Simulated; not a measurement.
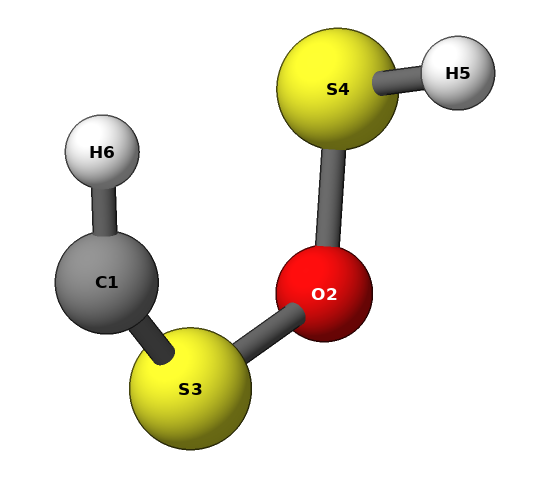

The questions are on Mulliken charges. Computed geometry: PBE0-D4/def2-TZVP optimisation. No frequency run is at hand to confirm it as a minimum. Level of theory: RKS PBE0-D4/def2-TZVP.

Give the Mulliken charges atom by atom.

| atom | value (e) |
| --- | --- |
| C1 | −0.21 |
| O2 | −0.31 |
| S3 | 0.23 |
| S4 | −0.05 |
| H5 | 0.15 |
| H6 | 0.19 |

Mulliken values depend strongly on the basis set and can even reverse the polarity of a bond.

The PBE0-D4/def2-TZVP run behind this (6 atoms in its input) needed 42 s on 2 threads of Intel Xeon Platinum 8259CL. The host was shared, and the program was a development build.
